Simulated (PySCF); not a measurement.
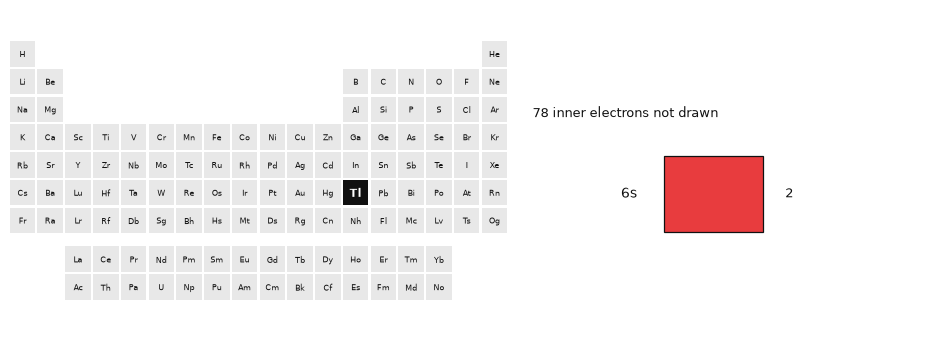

Figure 1. Left, the place of thallium in the periodic table; right, the outer shells of the nominal configuration: a box for each of the 2l + 1 orbitals, shaded by the share of the shell that is filled, with the electron count at the right.

**Atomic calculation for Tl⁺**

System: Tl⁺, configuration 1s2 2s2 2p6 3s2 3p6 3d10 4s2 4p6 4d10 4f14 5s2 5p6 5d10 6s2, multiplicity 1.
Method: unrestricted PBE, jorge-DZP-DKH, spin-free X2C-1e, Gaussian nucleus (PySCF).

**Input**
```python
from pyscf import gto, scf, dft, mp, cc
import basis_set_exchange as bse
mol = gto.M(atom="Tl 0 0 0", charge=1, spin=0, symmetry="D2h",
            basis=gto.basis.parse(bse.get_basis("jorge-DZP-DKH", elements=["Tl"], fmt="nwchem", header=False)),
            nucmod="G")
mf = dft.UKS(mol, xc="PBE").sfx2c1e()
mf.irrep_nelec = {'Ag': (12, 12), 'B1g': (3, 3), 'B2g': (3, 3), 'B3g': (3, 3), 'Au': (1, 1), 'B1u': (6, 6), 'B2u': (6, 6), 'B3u': (6, 6)}
mf.kernel()
```

The script is an equivalent of what the driver set up; the driver started from orbitals of its own, so the log can be shorter than this script's would be, and it computed the properties (radii, ⟨L²⟩, response) afterwards. It also set what the script leaves out: hgrid = 0.3. It held the occupations shell by shell, which the script's counts by irreducible representation don't always enforce.

Launched within a batch (the task file carries these settings):
```bash
OMP_NUM_THREADS=1 python <driver script> TASK.json OUT
```

**Log (extracts)**
```
damping factor = 0
level_shift factor = 0
DIIS = <class 'pyscf.scf.diis.CDIIS'>
diis_start_cycle = 1
diis_space = 10
diis_damp = 0
SCF conv_tol = 1e-09
SCF conv_tol_grad = None
number electrons alpha = 40  beta = 40
XC functionals = PBE
    J. P. Perdew, K. Burke, and M. Ernzerhof.,  Phys. Rev. Lett. 77, 3865 (1996)
    J. P. Perdew, K. Burke, and M. Ernzerhof.,  Phys. Rev. Lett. 78, 1396 (1997)
    J. P. Perdew, K. Burke, and M. Ernzerhof.,  Phys. Rev. Lett. 77, 3865 (1996)
    J. P. Perdew, K. Burke, and M. Ernzerhof.,  Phys. Rev. Lett. 78, 1396 (1997)
cycle= 1 E= -20218.2046277597  delta_E= -0.0181  |g|= 0.191  |ddm|= 0.505
cycle= 2 E= -20218.2053984398  delta_E= -0.000771  |g|= 0.155  |ddm|= 0.169
cycle= 3 E= -20218.207358945  delta_E= -0.00196  |g|= 0.00255  |ddm|= 0.0895
cycle= 4 E= -20218.2073597985  delta_E= -8.54e-07  |g|= 0.000325  |ddm|= 0.00285
cycle= 5 E= -20218.2073598227  delta_E= -2.41e-08  |g|= 2.14e-05  |ddm|= 0.000411
cycle= 6 E= -20218.2073598228  delta_E= -1.06e-10  |g|= 9.81e-09  |ddm|= 2.63e-05
converged SCF energy = -20218.2073598228  <S^2> = 0  2S+1 = 1
```

**What the run reported**

- outcome: converged
- total energy: −20218.2074 hartree
- SCF iterations: 6
- hardware: 1 thread of Arm Neoverse V1, 23 GiB of memory available, shared host
- wall time: 1.3 s

**What is odd here**

The input is odd on purpose: grid misses charge; radial grid too coarse. The program ran to the end. Its numbers are those of this setting; this run alone doesn't show how far the oddity moves them.
